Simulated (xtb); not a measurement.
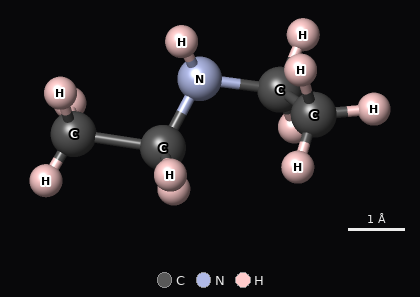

Figure 1. The structure as given in the input (ball-and-stick view, seen at a tilt). Bond lengths as drawn: C–C 1.49 to 1.65 Å, C–H 0.98 to 1.22 Å, C–N 1.43 to 1.48 Å and H–N 0.98 Å.

**Run report: C₄H₁₁N, geometry relaxation (part 1 of 3)**

System: C₄H₁₁N.
Method: GFN2-xTB (xtb 6.7.1 later snapshot).

### Input file (geom.xyz)
```
16

C     -1.63305    -0.50412    -1.20982
C     -0.54955    -1.28501    -0.53882
N      0.02380    -0.49674     0.57942
C      0.79535     0.59564     0.08553
C      1.67962     1.21600     1.33032
H     -2.17814    -1.21128    -1.85973
H     -1.35291     0.38641    -1.71365
H     -2.49464    -0.19316    -0.39675
H      0.16821    -1.60449    -1.26082
H     -1.00440    -2.18820    -0.07911
H     -0.54967    -0.23951     1.33710
H      1.60905     0.31348    -0.65087
H      0.19546     1.45221    -0.31905
H      2.18777     0.31225     1.74476
H      2.26734     1.94498     1.02792
H      0.94612     1.46887     2.08711
```

### File detailed.inp
```
$opt
   hessian=old
$end
```

Machine: 1 thread of Arm Neoverse V2, 24 GiB of memory available, shared host.

Command:
```bash
xtb geom.xyz --input detailed.inp --opt tight --gfn 2 > run.log
```

### What the program printed
```
* xtb version 6.7.1
   ID    Z sym.   atoms
    1    6 C      1, 2, 4, 5
    2    7 N      3
    3    1 H      6-16

           -------------------------------------------------
          |                Calculation Setup                |
           -------------------------------------------------

          program call               : xtb geom.xyz --input detailed.inp --opt tight --gfn 2
          coordinate file            : geom.xyz
          omp threads                :                     1

           -------------------------------------------------
          |                 G F N 2 - x T B                 |
           -------------------------------------------------

      * Hamiltonian:
        H0-scaling (s, p, d)           1.850000    2.230000    2.230000
        zeta-weighting                 0.500000
      * Dispersion:
        s8                             2.700000
        a1                             0.520000
        a2                             5.000000
        s9                             5.000000
      * Repulsion:
        kExp                           1.500000    1.000000
        rExp                           1.000000
      * Coulomb:
        alpha                          2.000000
        third order                    shell-resolved
        anisotropic                    true
        a3                             3.000000
        a5                             4.000000
        cn-shift                       1.200000
        cn-exp                         4.000000
        max-rad                        5.000000

          ...................................................
          :                      SETUP                      :
          :.................................................:
          :  # basis functions                  31          :
          :  # atomic orbitals                  31          :
          :  # shells                           21          :
          :  # electrons                        32          :
          :  max. iterations                   250          :
          :  Hamiltonian                  GFN2-xTB          :
          :  restarted?                      false          :
          :  GBSA solvation                  false          :
          :  PC potential                    false          :
          :  electronic temp.          300.0000000     K    :
          :  accuracy                    1.0000000          :
          :  -> integral cutoff          0.2500000E+02      :
          :  -> integral neglect         0.1000000E-07      :
          :  -> SCF convergence          0.1000000E-05 Eh   :
          :  -> wf. convergence          0.1000000E-03 e    :
          :  Broyden damping             0.4000000          :
          :  net charge                          0          :
          :  unpaired electrons                  0          :
          ...................................................

 iter      E             dE          RMSdq      gap      omega  full diag
   1    -17.2543956 -0.172544E+02  0.271E+00    8.85       0.0  T
   2    -17.2865585 -0.321629E-01  0.146E+00    8.98       1.0  T
   3    -17.2875222 -0.963761E-03  0.695E-01    9.07       1.0  T
   4    -17.2876332 -0.110986E-03  0.129E-01    9.03       1.0  T
   5    -17.2877067 -0.735066E-04  0.542E-02    9.02       1.0  T
   6    -17.2877108 -0.406529E-05  0.231E-02    9.02       1.1  T
   7    -17.2877113 -0.456542E-06  0.217E-03    9.02      11.5  T
   8    -17.2877113 -0.935125E-08  0.895E-04    9.02      27.9  T
   9    -17.2877113 -0.121267E-08  0.241E-04    9.02     103.7  T

   *** convergence criteria satisfied after 9 iterations ***

         #    Occupation            Energy/Eh            Energy/eV
      -------------------------------------------------------------
         1        2.0000           -0.6274220             -17.0730
       ...           ...                  ...                  ...
        10        2.0000           -0.4728875             -12.8679
        11        2.0000           -0.4681448             -12.7389
        12        2.0000           -0.4478295             -12.1861
        13        2.0000           -0.4392818             -11.9535
        14        2.0000           -0.4332985             -11.7907
        15        2.0000           -0.4228178             -11.5055
        16        2.0000           -0.3402086              -9.2575 (HOMO)
        17                         -0.0088508              -0.2408 (LUMO)
        18                          0.0212086               0.5771
        19                          0.0378713               1.0305
        20                          0.0947513               2.5783
        21                          0.1332483               3.6259
       ...                                ...                  ...
        31                          0.4488714              12.2144
      -------------------------------------------------------------
                  HL-Gap            0.3313578 Eh            9.0167 eV
             Fermi-level           -0.1745297 Eh           -4.7492 eV

 SCC (total)                   0 d,  0 h,  0 min,  0.004 sec
 SCC setup                      ...        0 min,  0.000 sec (  1.465%)
 Dispersion                     ...        0 min,  0.000 sec (  1.324%)
 classical contributions        ...        0 min,  0.000 sec (  0.219%)
 integral evaluation            ...        0 min,  0.001 sec ( 12.531%)
 iterations                     ...        0 min,  0.002 sec ( 51.728%)
 molecular gradient             ...        0 min,  0.001 sec ( 30.194%)
 printout                       ...        0 min,  0.000 sec (  2.316%)

         :::::::::::::::::::::::::::::::::::::::::::::::::::::
         ::                     SUMMARY                     ::
         :::::::::::::::::::::::::::::::::::::::::::::::::::::
         :: total energy             -17.048136440170 Eh    ::
         :: gradient norm              0.213991329311 Eh/a0 ::
         :: HOMO-LUMO gap              9.016704557325 eV    ::
         ::.................................................::
         :: SCC energy               -17.287701915520 Eh    ::
         :: -> isotropic ES            0.010647144577 Eh    ::
         :: -> anisotropic ES          0.006854896018 Eh    ::
         :: -> anisotropic XC          0.014821882789 Eh    ::
         :: -> dispersion             -0.007934211850 Eh    ::
         :: repulsion energy           0.239565475350 Eh    ::
         :: add. restraining           0.000000000000 Eh    ::
         :: total charge              -0.000000000000 e     ::
         :::::::::::::::::::::::::::::::::::::::::::::::::::::

      -----------------------------------------------------------
     |                   =====================                   |
     |                        A N C O P T                        |
     |                   =====================                   |
     |               Approximate Normal Coordinate               |
     |                Rational Function Optimizer                |
      -----------------------------------------------------------

          ...................................................
          :                      SETUP                      :
          :.................................................:
          :   optimization level             tight          :
          :   max. optcycles                   200          :
          :   ANC micro-cycles                  20          :
          :   degrees of freedom                42          :
          :.................................................:
          :   RF solver                   davidson          :
          :   write xtbopt.log                true          :
          :   linear?                        false          :
          :   energy convergence         0.1000000E-05 Eh   :
          :   grad. convergence          0.8000000E-03 Eh/α :
          :   maximum RF displ.          1.0000000          :
          :   Hlow (freq-cutoff)         0.1000000E-01      :
          :   Hmax (freq-cutoff)         5.0000000          :
          :   S6 in model hess.         20.0000000          :
          ...................................................

generating ANC from exact Hessian ...
Using Lindh-Hessian (1995)
 Shifting diagonal of input Hessian by    7.4170655635383970E-003
 Lowest  eigenvalues of input Hessian
    0.000000    0.000000    0.000000    0.000000    0.000000    0.000000
    0.010000    0.010918    0.013698    0.016557    0.018752    0.023583
    0.032593    0.036509    0.045573    0.047093    0.052307    0.060101
 Highest eigenvalues
    1.104292    1.190857    1.323836    1.448942    1.497574    1.549028

........................................................................
.............................. CYCLE    1 ..............................
........................................................................

 iter      E             dE          RMSdq      gap      omega  full diag
   1    -17.2877113 -0.172877E+02  0.107E-04    9.02       0.0  T
   2    -17.2877113 -0.615330E-11  0.604E-05    9.02     414.0  T
   3    -17.2877113 -0.827782E-12  0.107E-05    9.02    2332.7  T
     SCC iter.                  ...        0 min,  0.001 sec
     gradient                   ...        0 min,  0.001 sec
 * total energy  :   -17.0481364 Eh     change       -0.8226309E-10 Eh
   gradient norm :     0.2139912 Eh/α   predicted     0.0000000E+00 (-100.00%)
   displ. norm   :     0.3038588 α      lambda       -0.4744305E-01
   maximum displ.:     0.1022289 α      in ANC's #25, #31, #13, ...

........................................................................
.............................. CYCLE    2 ..............................
........................................................................

 iter      E             dE          RMSdq      gap      omega  full diag
   1    -17.3127454 -0.173127E+02  0.486E-01   10.37       0.0  T
   2    -17.3129454 -0.199991E-03  0.281E-01   10.38       1.0  T
   3    -17.3129501 -0.468419E-05  0.631E-02   10.37       1.0  T
   4    -17.3129549 -0.483896E-05  0.111E-02   10.37       2.2  T
   5    -17.3129552 -0.209938E-06  0.535E-03   10.37       4.7  T
   6    -17.3129552 -0.289759E-07  0.912E-04   10.37      27.4  T
   7    -17.3129552 -0.838561E-09  0.276E-04   10.37      90.5  T
     SCC iter.                  ...        0 min,  0.001 sec
     gradient                   ...        0 min,  0.001 sec
 * total energy  :   -17.0802070 Eh     change       -0.3207055E-01 Eh
   gradient norm :     0.0769162 Eh/α   predicted    -0.2591173E-01 ( -19.20%)
   displ. norm   :     0.2289243 α      lambda       -0.1179158E-01
   maximum displ.:     0.0724981 α      in ANC's #3, #5, #31, ...

........................................................................
.............................. CYCLE    3 ..............................
........................................................................

 iter      E             dE          RMSdq      gap      omega  full diag
   1    -17.3250766 -0.173251E+02  0.284E-01   10.77       0.0  T
   2    -17.3251427 -0.661806E-04  0.164E-01   10.77       1.0  T
   3    -17.3251456 -0.288292E-05  0.323E-02   10.76       1.0  T
   4    -17.3251461 -0.498451E-06  0.694E-03   10.76       3.6  T
   5    -17.3251461 -0.145584E-07  0.217E-03   10.76      11.5  T
   6    -17.3251462 -0.832597E-08  0.412E-04   10.76      60.8  T
   7    -17.3251462 -0.189075E-09  0.141E-04   10.76     177.1  T
     SCC iter.                  ...        0 min,  0.001 sec
     gradient                   ...        0 min,  0.001 sec
 * total energy  :   -17.0854054 Eh     change       -0.5198447E-02 Eh
   gradient norm :     0.0219991 Eh/α   predicted    -0.6204768E-02 (  19.36%)
   displ. norm   :     0.1049467 α      lambda       -0.1137348E-02
   maximum displ.:     0.0520865 α      in ANC's #5, #15, #10, ...

........................................................................
.............................. CYCLE    4 ..............................
........................................................................

 iter      E             dE          RMSdq      gap      omega  full diag
   1    -17.3202959 -0.173203E+02  0.110E-01   10.71       0.0  T
   2    -17.3202992 -0.334136E-05  0.641E-02   10.71       1.0  T
   3    -17.3202996 -0.407577E-06  0.702E-03   10.71       3.6  T
   4    -17.3202997 -0.899374E-07  0.272E-03   10.71       9.2  T
   5    -17.3202997 -0.362401E-08  0.841E-04   10.71      29.7  T
   6    -17.3202997 -0.123706E-08  0.211E-04   10.71     118.4  T
     SCC iter.                  ...        0 min,  0.001 sec
     gradient                   ...        0 min,  0.001 sec
 * total energy  :   -17.0859228 Eh     change       -0.5173591E-03 Eh
   gradient norm :     0.0069813 Eh/α   predicted    -0.5749383E-03 (  11.13%)
   displ. norm   :     0.0387725 α      lambda       -0.1235740E-03
   maximum displ.:     0.0191016 α      in ANC's #5, #3, #9, ...

........................................................................
.............................. CYCLE    5 ..............................
........................................................................
```

The xtb run behind this (16 atoms in its input) took 0.06 s (wall time) on one thread of Arm Neoverse V2. The machine was shared, so the time is rough.
